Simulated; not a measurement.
**CH3BF2: molecular dynamics (part 1 of 3)**

The run: molecular dynamics of CH3BF2. Method and program: RKS BHLYP-D4/6-31G*.

It belongs to a series of runs on one base structure; here: dynamics from the start.

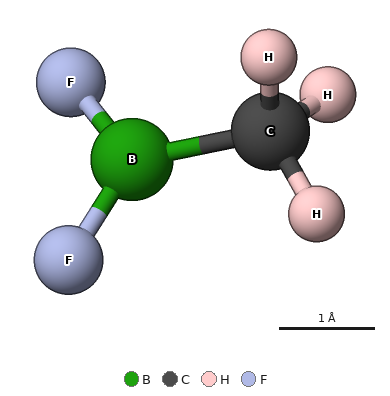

*The structure as given in the input (ball-and-stick view, seen at a tilt).*

Bond lengths as drawn: B–C 1.56 Å, B–F 1.32 Å and C–H 1.09 Å.

### Input file
```yaml
crystal:
  periodic: [false, false, false]
  atoms:
    - { symbol: B, position_ang: [-0.005574, -0.006789, 0.026412] }
    - { symbol: C, position_ang: [-0.009186, -0.016102, 1.583638] }
    - { symbol: H, position_ang: [-0.9727, -0.300551, 1.993873] }
    - { symbol: H, position_ang: [0.757598, -0.678587, 1.977051] }
    - { symbol: H, position_ang: [0.225672, 0.982915, 1.952434] }
    - { symbol: F, position_ang: [1.118685, 0.003014, -0.659654] }
    - { symbol: F, position_ang: [-1.114496, 0.0161, -0.682255] }
basis:
  gaussian: { orbitals: "6-31G*" }
hamiltonian:
  xc: { name: BHLYP }
  dispersion: d4
md:
  timestep: 0.5
  n_steps: 250
  ensemble: nve
  temperature: 200.0
  initial_velocities: maxwell_boltzmann
  seed: 661672
  masses: [{ species: H, mass: 10.0 }]
```

Run as:
```bash
dft run input.yaml --threads 1 --pin off --max-ram 2048MiB --backend cpu --events-out ev --progress --plain --runs-dir out
```

### What the program printed
```
Engine: dft, aarch64-unknown-linux-gnu
Functional definition: BHLYP
  parameter a = 0.5
  exchange = (1 - a)*b88_x + a*exact_x
  correlation = lyp_c
695 factors; integrals over basis functions are off by at most 3.8e-4 eV
mean field evaluation 1: about -7193.6148 eV, gradient 4.1e1 eV
mean field evaluation 2: about -7194.5729 eV, gradient 3.6e1 eV
mean field evaluation 4: about -7196.6018 eV, gradient 1.0e0 eV
mean field evaluation 8: about -7196.6026 eV, gradient 3.5e-3 eV
mean field -7196.60258548 eV, -264.4702669841 hartree, gradient 6.4e-5 eV, S^2 0.000000; 0 other end points of the search recorded, 0 dependent functions left out
the calculation of the forces begins
reference -7196.60268315 eV, -264.4702705734 hartree; 16, 16 occupied and 50, 50 virtual orbitals, 695 factors
md step     0: t =     0.00 fs  T =   200.0 K  F+E_penalty+E_count = -7196.69106483 eV  E_kin = 0.129260 eV  conserved = -7196.56180484 eV  (22 SCF iters)
these checks for a lower state are left out or cut short: starts, cluster_reference, orbital_swaps, neighbouring_geometries, increment
695 factors; integrals over basis functions are off by at most 3.8e-4 eV
mean field evaluation 16: about -7196.6015 eV, gradient 2.0e-5 eV
mean field -7196.60149782 eV, -264.4702270131 hartree, gradient 3.0e-5 eV, S^2 0.000000; 0 other end points of the search recorded, 0 dependent functions left out
the calculation of the forces begins
reference -7196.60159549 eV, -264.4702306024 hartree; 16, 16 occupied and 50, 50 virtual orbitals, 695 factors
md step     1: t =     0.50 fs  T =   198.3 K  F+E_penalty+E_count = -7196.68999027 eV  E_kin = 0.128190 eV  conserved = -7196.56180010 eV  (24 SCF iters)
[... from here on the SCF iterations and repeated set-up lines of each step are left out, up to the last step ...]
md step     2: t =     1.00 fs  T =   193.5 K  F+E_penalty+E_count = -7196.68683797 eV  E_kin = 0.125051 eV  conserved = -7196.56178741 eV  (21 SCF iters)
md step     3: t =     1.50 fs  T =   185.7 K  F+E_penalty+E_count = -7196.68180783 eV  E_kin = 0.120040 eV  conserved = -7196.56176763 eV  (21 SCF iters)
md step     4: t =     2.00 fs  T =   175.6 K  F+E_penalty+E_count = -7196.67521220 eV  E_kin = 0.113470 eV  conserved = -7196.56174224 eV  (21 SCF iters)
md step     5: t =     2.50 fs  T =   163.6 K  F+E_penalty+E_count = -7196.66745356 eV  E_kin = 0.105741 eV  conserved = -7196.56171296 eV  (21 SCF iters)
md step     6: t =     3.00 fs  T =   150.6 K  F+E_penalty+E_count = -7196.65899689 eV  E_kin = 0.097315 eV  conserved = -7196.56168171 eV  (21 SCF iters)
md step     7: t =     3.50 fs  T =   137.2 K  F+E_penalty+E_count = -7196.65033787 eV  E_kin = 0.088687 eV  conserved = -7196.56165071 eV  (21 SCF iters)
md step     8: t =     4.00 fs  T =   124.3 K  F+E_penalty+E_count = -7196.64196896 eV  E_kin = 0.080347 eV  conserved = -7196.56162202 eV  (21 SCF iters)
md step     9: t =     4.50 fs  T =   112.6 K  F+E_penalty+E_count = -7196.63434623 eV  E_kin = 0.072749 eV  conserved = -7196.56159754 eV  (22 SCF iters)
md step    10: t =     5.00 fs  T =   102.6 K  F+E_penalty+E_count = -7196.62785909 eV  E_kin = 0.066280 eV  conserved = -7196.56157883 eV  (22 SCF iters)
md step    11: t =     5.50 fs  T =    94.8 K  F+E_penalty+E_count = -7196.62280526 eV  E_kin = 0.061238 eV  conserved = -7196.56156702 eV  (22 SCF iters)
md step    12: t =     6.00 fs  T =    89.4 K  F+E_penalty+E_count = -7196.61937285 eV  E_kin = 0.057810 eV  conserved = -7196.56156269 eV  (21 SCF iters)
md step    13: t =     6.50 fs  T =    86.7 K  F+E_penalty+E_count = -7196.61763088 eV  E_kin = 0.056065 eV  conserved = -7196.56156587 eV  (21 SCF iters)
md step    14: t =     7.00 fs  T =    86.6 K  F+E_penalty+E_count = -7196.61752881 eV  E_kin = 0.055953 eV  conserved = -7196.56157605 eV  (19 SCF iters)
md step    15: t =     7.50 fs  T =    88.7 K  F+E_penalty+E_count = -7196.61890487 eV  E_kin = 0.057313 eV  conserved = -7196.56159224 eV  (22 SCF iters)
md step    16: t =     8.00 fs  T =    92.7 K  F+E_penalty+E_count = -7196.62150190 eV  E_kin = 0.059889 eV  conserved = -7196.56161297 eV  (22 SCF iters)
md step    17: t =     8.50 fs  T =    98.0 K  F+E_penalty+E_count = -7196.62498970 eV  E_kin = 0.063353 eV  conserved = -7196.56163669 eV  (22 SCF iters)
md step    18: t =     9.00 fs  T =   104.2 K  F+E_penalty+E_count = -7196.62899111 eV  E_kin = 0.067330 eV  conserved = -7196.56166151 eV  (21 SCF iters)
md step    19: t =     9.50 fs  T =   110.5 K  F+E_penalty+E_count = -7196.63311084 eV  E_kin = 0.071425 eV  conserved = -7196.56168569 eV  (21 SCF iters)
md step    20: t =    10.00 fs  T =   116.4 K  F+E_penalty+E_count = -7196.63696393 eV  E_kin = 0.075256 eV  conserved = -7196.56170755 eV  (23 SCF iters)
md step    21: t =    10.50 fs  T =   121.4 K  F+E_penalty+E_count = -7196.64020282 eV  E_kin = 0.078477 eV  conserved = -7196.56172561 eV  (21 SCF iters)
md step    22: t =    11.00 fs  T =   125.0 K  F+E_penalty+E_count = -7196.64254136 eV  E_kin = 0.080803 eV  conserved = -7196.56173863 eV  (21 SCF iters)
md step    23: t =    11.50 fs  T =   126.9 K  F+E_penalty+E_count = -7196.64377450 eV  E_kin = 0.082029 eV  conserved = -7196.56174570 eV  (21 SCF iters)
md step    24: t =    12.00 fs  T =   126.9 K  F+E_penalty+E_count = -7196.64379277 eV  E_kin = 0.082046 eV  conserved = -7196.56174635 eV  (21 SCF iters)
md step    25: t =    12.50 fs  T =   125.1 K  F+E_penalty+E_count = -7196.64259059 eV  E_kin = 0.080850 eV  conserved = -7196.56174032 eV  (21 SCF iters)
md step    26: t =    13.00 fs  T =   121.5 K  F+E_penalty+E_count = -7196.64026833 eV  E_kin = 0.078540 eV  conserved = -7196.56172800 eV  (21 SCF iters)
md step    27: t =    13.50 fs  T =   116.5 K  F+E_penalty+E_count = -7196.63702678 eV  E_kin = 0.075317 eV  conserved = -7196.56171016 eV  (21 SCF iters)
md step    28: t =    14.00 fs  T =   110.6 K  F+E_penalty+E_count = -7196.63315435 eV  E_kin = 0.071466 eV  conserved = -7196.56168804 eV  (21 SCF iters)
md step    29: t =    14.50 fs  T =   104.2 K  F+E_penalty+E_count = -7196.62900706 eV  E_kin = 0.067344 eV  conserved = -7196.56166322 eV  (21 SCF iters)
md step    30: t =    15.00 fs  T =    98.0 K  F+E_penalty+E_count = -7196.62498218 eV  E_kin = 0.063344 eV  conserved = -7196.56163779 eV  (21 SCF iters)
md step    31: t =    15.50 fs  T =    92.6 K  F+E_penalty+E_count = -7196.62148631 eV  E_kin = 0.059872 eV  conserved = -7196.56161387 eV  (21 SCF iters)
md step    32: t =    16.00 fs  T =    88.7 K  F+E_penalty+E_count = -7196.61890122 eV  E_kin = 0.057308 eV  conserved = -7196.56159361 eV  (21 SCF iters)
md step    33: t =    16.50 fs  T =    86.6 K  F+E_penalty+E_count = -7196.61754947 eV  E_kin = 0.055970 eV  conserved = -7196.56157901 eV  (22 SCF iters)
md step    34: t =    17.00 fs  T =    86.8 K  F+E_penalty+E_count = -7196.61766350 eV  E_kin = 0.056092 eV  conserved = -7196.56157154 eV  (22 SCF iters)
md step    35: t =    17.50 fs  T =    89.4 K  F+E_penalty+E_count = -7196.61936167 eV  E_kin = 0.057790 eV  conserved = -7196.56157215 eV  (22 SCF iters)
md step    36: t =    18.00 fs  T =    94.5 K  F+E_penalty+E_count = -7196.62263391 eV  E_kin = 0.061053 eV  conserved = -7196.56158107 eV  (22 SCF iters)
md step    37: t =    18.50 fs  T =   101.7 K  F+E_penalty+E_count = -7196.62733872 eV  E_kin = 0.065741 eV  conserved = -7196.56159761 eV  (22 SCF iters)
md step    38: t =    19.00 fs  T =   110.8 K  F+E_penalty+E_count = -7196.63321282 eV  E_kin = 0.071592 eV  conserved = -7196.56162050 eV  (22 SCF iters)
md step    39: t =    19.50 fs  T =   121.1 K  F+E_penalty+E_count = -7196.63989163 eV  E_kin = 0.078244 eV  conserved = -7196.56164784 eV  (22 SCF iters)
md step    40: t =    20.00 fs  T =   131.9 K  F+E_penalty+E_count = -7196.64693912 eV  E_kin = 0.085262 eV  conserved = -7196.56167742 eV  (22 SCF iters)
md step    41: t =    20.50 fs  T =   142.6 K  F+E_penalty+E_count = -7196.65388341 eV  E_kin = 0.092177 eV  conserved = -7196.56170673 eV  (22 SCF iters)
md step    42: t =    21.00 fs  T =   152.4 K  F+E_penalty+E_count = -7196.66025517 eV  E_kin = 0.098522 eV  conserved = -7196.56173349 eV  (23 SCF iters)
md step    43: t =    21.50 fs  T =   160.7 K  F+E_penalty+E_count = -7196.66562423 eV  E_kin = 0.103869 eV  conserved = -7196.56175561 eV  (21 SCF iters)
md step    44: t =    22.00 fs  T =   166.9 K  F+E_penalty+E_count = -7196.66963227 eV  E_kin = 0.107861 eV  conserved = -7196.56177163 eV  (21 SCF iters)
md step    45: t =    22.50 fs  T =   170.6 K  F+E_penalty+E_count = -7196.67201802 eV  E_kin = 0.110238 eV  conserved = -7196.56178041 eV  (21 SCF iters)
md step    46: t =    23.00 fs  T =   171.5 K  F+E_penalty+E_count = -7196.67263472 eV  E_kin = 0.110853 eV  conserved = -7196.56178153 eV  (21 SCF iters)
md step    47: t =    23.50 fs  T =   169.7 K  F+E_penalty+E_count = -7196.67145773 eV  E_kin = 0.109683 eV  conserved = -7196.56177499 eV  (21 SCF iters)
md step    48: t =    24.00 fs  T =   165.3 K  F+E_penalty+E_count = -7196.66858365 eV  E_kin = 0.106822 eV  conserved = -7196.56176156 eV  (21 SCF iters)
md step    49: t =    24.50 fs  T =   158.6 K  F+E_penalty+E_count = -7196.66421989 eV  E_kin = 0.102478 eV  conserved = -7196.56174222 eV  (21 SCF iters)
md step    50: t =    25.00 fs  T =   150.0 K  F+E_penalty+E_count = -7196.65866777 eV  E_kin = 0.096949 eV  conserved = -7196.56171852 eV  (21 SCF iters)
md step    51: t =    25.50 fs  T =   140.2 K  F+E_penalty+E_count = -7196.65229869 eV  E_kin = 0.090607 eV  conserved = -7196.56169216 eV  (21 SCF iters)
md step    52: t =    26.00 fs  T =   129.8 K  F+E_penalty+E_count = -7196.64552663 eV  E_kin = 0.083862 eV  conserved = -7196.56166508 eV  (21 SCF iters)
md step    53: t =    26.50 fs  T =   119.4 K  F+E_penalty+E_count = -7196.63877808 eV  E_kin = 0.077139 eV  conserved = -7196.56163921 eV  (22 SCF iters)
md step    54: t =    27.00 fs  T =   109.6 K  F+E_penalty+E_count = -7196.63246187 eV  E_kin = 0.070846 eV  conserved = -7196.56161626 eV  (22 SCF iters)
md step    55: t =    27.50 fs  T =   101.1 K  F+E_penalty+E_count = -7196.62694147 eV  E_kin = 0.065344 eV  conserved = -7196.56159771 eV  (22 SCF iters)
md step    56: t =    28.00 fs  T =    94.3 K  F+E_penalty+E_count = -7196.62251122 eV  E_kin = 0.060927 eV  conserved = -7196.56158466 eV  (22 SCF iters)
md step    57: t =    28.50 fs  T =    89.4 K  F+E_penalty+E_count = -7196.61937864 eV  E_kin = 0.057801 eV  conserved = -7196.56157773 eV  (22 SCF iters)
md step    58: t =    29.00 fs  T =    86.8 K  F+E_penalty+E_count = -7196.61765399 eV  E_kin = 0.056077 eV  conserved = -7196.56157714 eV  (22 SCF iters)
md step    59: t =    29.50 fs  T =    86.3 K  F+E_penalty+E_count = -7196.61734727 eV  E_kin = 0.055765 eV  conserved = -7196.56158256 eV  (22 SCF iters)
md step    60: t =    30.00 fs  T =    87.9 K  F+E_penalty+E_count = -7196.61837304 eV  E_kin = 0.056780 eV  conserved = -7196.56159324 eV  (22 SCF iters)
md step    61: t =    30.50 fs  T =    91.2 K  F+E_penalty+E_count = -7196.62056181 eV  E_kin = 0.058954 eV  conserved = -7196.56160812 eV  (22 SCF iters)
md step    62: t =    31.00 fs  T =    96.0 K  F+E_penalty+E_count = -7196.62367674 eV  E_kin = 0.062051 eV  conserved = -7196.56162596 eV  (22 SCF iters)
md step    63: t =    31.50 fs  T =   101.8 K  F+E_penalty+E_count = -7196.62743373 eV  E_kin = 0.065788 eV  conserved = -7196.56164531 eV  (21 SCF iters)
md step    64: t =    32.00 fs  T =   108.1 K  F+E_penalty+E_count = -7196.63152355 eV  E_kin = 0.069859 eV  conserved = -7196.56166484 eV  (23 SCF iters)
md step    65: t =    32.50 fs  T =   114.4 K  F+E_penalty+E_count = -7196.63563359 eV  E_kin = 0.073950 eV  conserved = -7196.56168329 eV  (21 SCF iters)
md step    66: t =    33.00 fs  T =   120.3 K  F+E_penalty+E_count = -7196.63946830 eV  E_kin = 0.077769 eV  conserved = -7196.56169954 eV  (21 SCF iters)
md step    67: t =    33.50 fs  T =   125.4 K  F+E_penalty+E_count = -7196.64276698 eV  E_kin = 0.081054 eV  conserved = -7196.56171266 eV  (21 SCF iters)
md step    68: t =    34.00 fs  T =   129.3 K  F+E_penalty+E_count = -7196.64531860 eV  E_kin = 0.083597 eV  conserved = -7196.56172208 eV  (21 SCF iters)
md step    69: t =    34.50 fs  T =   131.9 K  F+E_penalty+E_count = -7196.64697235 eV  E_kin = 0.085245 eV  conserved = -7196.56172732 eV  (21 SCF iters)
md step    70: t =    35.00 fs  T =   132.9 K  F+E_penalty+E_count = -7196.64764509 eV  E_kin = 0.085917 eV  conserved = -7196.56172823 eV  (21 SCF iters)
md step    71: t =    35.50 fs  T =   132.4 K  F+E_penalty+E_count = -7196.64732434 eV  E_kin = 0.085600 eV  conserved = -7196.56172468 eV  (21 SCF iters)
md step    72: t =    36.00 fs  T =   130.5 K  F+E_penalty+E_count = -7196.64606837 eV  E_kin = 0.084351 eV  conserved = -7196.56171702 eV  (21 SCF iters)
md step    73: t =    36.50 fs  T =   127.3 K  F+E_penalty+E_count = -7196.64400177 eV  E_kin = 0.082296 eV  conserved = -7196.56170570 eV  (21 SCF iters)
md step    74: t =    37.00 fs  T =   123.2 K  F+E_penalty+E_count = -7196.64130797 eV  E_kin = 0.079617 eV  conserved = -7196.56169144 eV  (21 SCF iters)
md step    75: t =    37.50 fs  T =   118.4 K  F+E_penalty+E_count = -7196.63821800 eV  E_kin = 0.076543 eV  conserved = -7196.56167511 eV  (21 SCF iters)
md step    76: t =    38.00 fs  T =   113.5 K  F+E_penalty+E_count = -7196.63499621 eV  E_kin = 0.073338 eV  conserved = -7196.56165773 eV  (22 SCF iters)
md step    77: t =    38.50 fs  T =   108.7 K  F+E_penalty+E_count = -7196.63192318 eV  E_kin = 0.070283 eV  conserved = -7196.56164056 eV  (22 SCF iters)
md step    78: t =    39.00 fs  T =   104.7 K  F+E_penalty+E_count = -7196.62927622 eV  E_kin = 0.067651 eV  conserved = -7196.56162476 eV  (22 SCF iters)
md step    79: t =    39.50 fs  T =   101.7 K  F+E_penalty+E_count = -7196.62730935 eV  E_kin = 0.065698 eV  conserved = -7196.56161164 eV  (22 SCF iters)
md step    80: t =    40.00 fs  T =   100.0 K  F+E_penalty+E_count = -7196.62623292 eV  E_kin = 0.064631 eV  conserved = -7196.56160235 eV  (22 SCF iters)
md step    81: t =    40.50 fs  T =    99.9 K  F+E_penalty+E_count = -7196.62619536 eV  E_kin = 0.064597 eV  conserved = -7196.56159787 eV  (22 SCF iters)
md step    82: t =    41.00 fs  T =   101.6 K  F+E_penalty+E_count = -7196.62726808 eV  E_kin = 0.065669 eV  conserved = -7196.56159887 eV  (22 SCF iters)
md step    83: t =    41.50 fs  T =   105.0 K  F+E_penalty+E_count = -7196.62943542 eV  E_kin = 0.067830 eV  conserved = -7196.56160559 eV  (22 SCF iters)
md step    84: t =    42.00 fs  T =   109.8 K  F+E_penalty+E_count = -7196.63259078 eV  E_kin = 0.070973 eV  conserved = -7196.56161786 eV  (22 SCF iters)
md step    85: t =    42.50 fs  T =   115.9 K  F+E_penalty+E_count = -7196.63653975 eV  E_kin = 0.074905 eV  conserved = -7196.56163506 eV  (22 SCF iters)
md step    86: t =    43.00 fs  T =   122.8 K  F+E_penalty+E_count = -7196.64101047 eV  E_kin = 0.079354 eV  conserved = -7196.56165608 eV  (23 SCF iters)
md step    87: t =    43.50 fs  T =   130.0 K  F+E_penalty+E_count = -7196.64567117 eV  E_kin = 0.083992 eV  conserved = -7196.56167958 eV  (22 SCF iters)
md step    88: t =    44.00 fs  T =   136.9 K  F+E_penalty+E_count = -7196.65015304 eV  E_kin = 0.088449 eV  conserved = -7196.56170370 eV  (22 SCF iters)
md step    89: t =    44.50 fs  T =   142.9 K  F+E_penalty+E_count = -7196.65407833 eV  E_kin = 0.092352 eV  conserved = -7196.56172659 eV  (21 SCF iters)
md step    90: t =    45.00 fs  T =   147.5 K  F+E_penalty+E_count = -7196.65709033 eV  E_kin = 0.095344 eV  conserved = -7196.56174632 eV  (21 SCF iters)
md step    91: t =    45.50 fs  T =   150.3 K  F+E_penalty+E_count = -7196.65888386 eV  E_kin = 0.097123 eV  conserved = -7196.56176110 eV  (21 SCF iters)
md step    92: t =    46.00 fs  T =   150.8 K  F+E_penalty+E_count = -7196.65923356 eV  E_kin = 0.097464 eV  conserved = -7196.56176942 eV  (21 SCF iters)
md step    93: t =    46.50 fs  T =   148.9 K  F+E_penalty+E_count = -7196.65801765 eV  E_kin = 0.096247 eV  conserved = -7196.56177018 eV  (22 SCF iters)
md step    94: t =    47.00 fs  T =   144.6 K  F+E_penalty+E_count = -7196.65523473 eV  E_kin = 0.093472 eV  conserved = -7196.56176285 eV  (22 SCF iters)
md step    95: t =    47.50 fs  T =   138.1 K  F+E_penalty+E_count = -7196.65101162 eV  E_kin = 0.089264 eV  conserved = -7196.56174756 eV  (21 SCF iters)
md step    96: t =    48.00 fs  T =   129.8 K  F+E_penalty+E_count = -7196.64560062 eV  E_kin = 0.083875 eV  conserved = -7196.56172517 eV  (22 SCF iters)
md step    97: t =    48.50 fs  T =   120.2 K  F+E_penalty+E_count = -7196.63936535 eV  E_kin = 0.077668 eV  conserved = -7196.56169726 eV  (21 SCF iters)
md step    98: t =    49.00 fs  T =   110.0 K  F+E_penalty+E_count = -7196.63275529 eV  E_kin = 0.071089 eV  conserved = -7196.56166604 eV  (21 SCF iters)
md step    99: t =    49.50 fs  T =   100.0 K  F+E_penalty+E_count = -7196.62627060 eV  E_kin = 0.064636 eV  conserved = -7196.56163418 eV  (21 SCF iters)
md step   100: t =    50.00 fs  T =    91.0 K  F+E_penalty+E_count = -7196.62041983 eV  E_kin = 0.058815 eV  conserved = -7196.56160457 eV  (22 SCF iters)
md step   101: t =    50.50 fs  T =    83.7 K  F+E_penalty+E_count = -7196.61567462 eV  E_kin = 0.054095 eV  conserved = -7196.56157997 eV  (22 SCF iters)
md step   102: t =    51.00 fs  T =    78.7 K  F+E_penalty+E_count = -7196.61242619 eV  E_kin = 0.050863 eV  conserved = -7196.56156272 eV  (22 SCF iters)
md step   103: t =    51.50 fs  T =    76.4 K  F+E_penalty+E_count = -7196.61094868 eV  E_kin = 0.049394 eV  conserved = -7196.56155444 eV  (21 SCF iters)
md step   104: t =    52.00 fs  T =    77.1 K  F+E_penalty+E_count = -7196.61137377 eV  E_kin = 0.049818 eV  conserved = -7196.56155582 eV  (22 SCF iters)
md step   105: t =    52.50 fs  T =    80.6 K  F+E_penalty+E_count = -7196.61367967 eV  E_kin = 0.052113 eV  conserved = -7196.56156657 eV  (22 SCF iters)
md step   106: t =    53.00 fs  T =    86.8 K  F+E_penalty+E_count = -7196.61769566 eV  E_kin = 0.056110 eV  conserved = -7196.56158544 eV  (22 SCF iters)
md step   107: t =    53.50 fs  T =    95.2 K  F+E_penalty+E_count = -7196.62312130 eV  E_kin = 0.061511 eV  conserved = -7196.56161044 eV  (22 SCF iters)
md step   108: t =    54.00 fs  T =   105.1 K  F+E_penalty+E_count = -7196.62955745 eV  E_kin = 0.067918 eV  conserved = -7196.56163910 eV  (23 SCF iters)
md step   109: t =    54.50 fs  T =   115.9 K  F+E_penalty+E_count = -7196.63654478 eV  E_kin = 0.074876 eV  conserved = -7196.56166878 eV  (22 SCF iters)
md step   110: t =    55.00 fs  T =   126.7 K  F+E_penalty+E_count = -7196.64360531 eV  E_kin = 0.081908 eV  conserved = -7196.56169698 eV  (22 SCF iters)
md step   111: t =    55.50 fs  T =   137.0 K  F+E_penalty+E_count = -7196.65028208 eV  E_kin = 0.088561 eV  conserved = -7196.56172154 eV  (22 SCF iters)
md step   112: t =    56.00 fs  T =   146.1 K  F+E_penalty+E_count = -7196.65617350 eV  E_kin = 0.094433 eV  conserved = -7196.56174085 eV  (22 SCF iters)
md step   113: t =    56.50 fs  T =   153.5 K  F+E_penalty+E_count = -7196.66095959 eV  E_kin = 0.099206 eV  conserved = -7196.56175387 eV  (21 SCF iters)
md step   114: t =    57.00 fs  T =   158.8 K  F+E_penalty+E_count = -7196.66441918 eV  E_kin = 0.102659 eV  conserved = -7196.56176016 eV  (21 SCF iters)
md step   115: t =    57.50 fs  T =   162.0 K  F+E_penalty+E_count = -7196.66643760 eV  E_kin = 0.104678 eV  conserved = -7196.56175982 eV  (21 SCF iters)
md step   116: t =    58.00 fs  T =   162.9 K  F+E_penalty+E_count = -7196.66700595 eV  E_kin = 0.105252 eV  conserved = -7196.56175346 eV  (21 SCF iters)
md step   117: t =    58.50 fs  T =   161.6 K  F+E_penalty+E_count = -7196.66621274 eV  E_kin = 0.104471 eV  conserved = -7196.56174187 eV  (21 SCF iters)
md step   118: t =    59.00 fs  T =   158.6 K  F+E_penalty+E_count = -7196.66423035 eV  E_kin = 0.102504 eV  conserved = -7196.56172626 eV  (21 SCF iters)
md step   119: t =    59.50 fs  T =   154.1 K  F+E_penalty+E_count = -7196.66129671 eV  E_kin = 0.099589 eV  conserved = -7196.56170790 eV  (21 SCF iters)
md step   120: t =    60.00 fs  T =   148.5 K  F+E_penalty+E_count = -7196.65769485 eV  E_kin = 0.096007 eV  conserved = -7196.56168825 eV  (21 SCF iters)
md step   121: t =    60.50 fs  T =   142.4 K  F+E_penalty+E_count = -7196.65373071 eV  E_kin = 0.092062 eV  conserved = -7196.56166862 eV  (21 SCF iters)
md step   122: t =    61.00 fs  T =   136.3 K  F+E_penalty+E_count = -7196.64971150 eV  E_kin = 0.088061 eV  conserved = -7196.56165031 eV  (22 SCF iters)
md step   123: t =    61.50 fs  T =   130.4 K  F+E_penalty+E_count = -7196.64592502 eV  E_kin = 0.084291 eV  conserved = -7196.56163443 eV  (22 SCF iters)
```

Run time: the BHLYP-D4/6-31G* dynamics run behind this (7 atoms in its input) took 6.3 min of wall time on one thread of Arm Neoverse V2, with a peak memory of 0.11 GiB. The host was shared, and the program was a development build.
